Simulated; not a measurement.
HCN···H3OSi (doublet)

```xyz
8

H    -1.2871   -0.5874   -1.2017
O    -0.1814   -0.0127    0.4762
Si    1.1291    0.5845    1.3012
C    -1.8249   -0.8656   -2.0906
N    -2.3947   -1.1606   -3.0405
H     0.7848    0.9542    2.6956
H     1.7719    1.7159    0.5889
H     2.0022   -0.6282    1.2710
```

The product side of a reaction path; geometry: PBE0-D4/def2-TZVP.

Computed with an electronic-structure code, UKS PBE0-D4/def2-TZVPP.

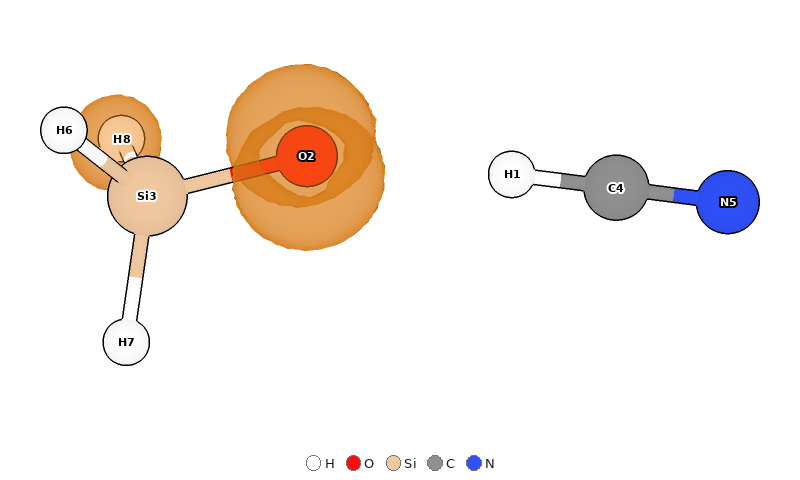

Figure 1. Isosurfaces of the spin density at +0.05 (orange) and −0.05 e/Å³ (purple), seen across its widest extent.

Where is the unpaired spin?

Answer. The unpaired spin (1 electron) lies mostly on O2 (about 0.8) and H8 (about 0.1), in electrons by Hirshfeld's partition.

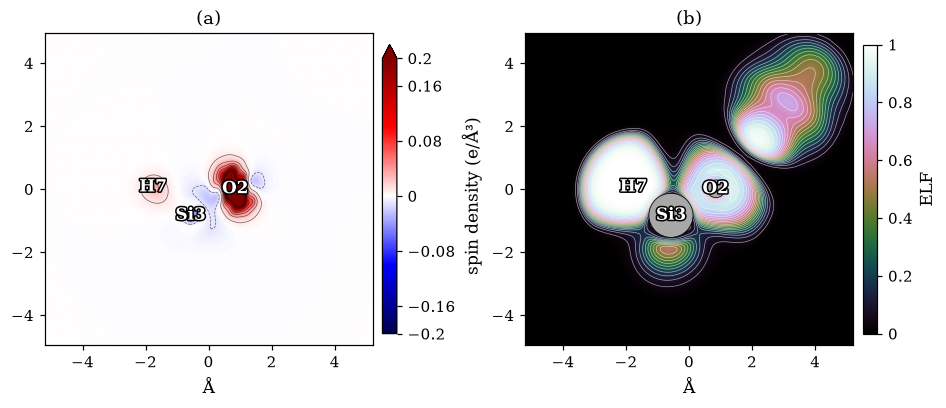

Figure 2. (a) spin density (α minus β); (b) electron localisation function on the plane of atoms O2, Si3 and H7. Grey discs cover the atomic cores in the ELF map.

What does the map show?

Answer.
- The section cuts through O, Si and H sites.
- Si–O (1.66 Å): the ELF peaks at about 0.90 between the atoms (a polar covalent bond).
- Si–H (1.48 Å): the ELF climbs to about 1 towards the hydrogen, as it does in any bond to H.
- The ELF also peaks beside O2, away from the bonds: non-bonding electrons, paired or unpaired.

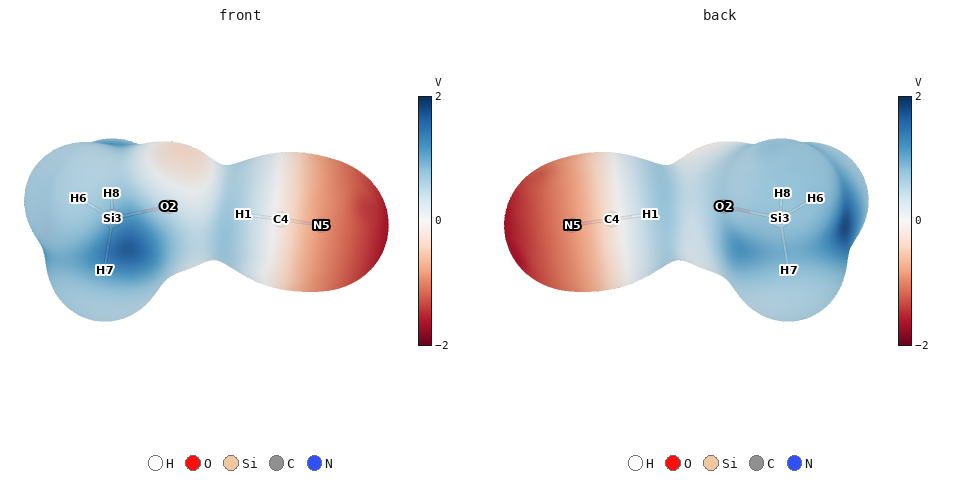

Figure 3. The molecular electrostatic potential painted on the density surface at 0.001 e/bohr³, seen from the front and from behind; the colour scale runs from red (negative) to blue (positive).

Where is the surface potential most negative and most positive?

Answer. The most negative region (about −1.7 V, or −39 kcal/mol for a unit charge) lies over N5, the most positive (about +1.8 V, or +42 kcal/mol for a unit charge) over Si3. N5 is a likely acceptor of a hydrogen bond.

Cost: the PBE0-D4/def2-TZVPP run behind this (8 atoms in its input) took 13 s (wall time) on 4 threads of Intel Xeon at 2.5 GHz. The command was `dft run in.yaml --threads 4 --pin off --events-out ev --progress --plain --max-ram 9574MiB`. The host was shared, so the time is rough. The program was a development build.
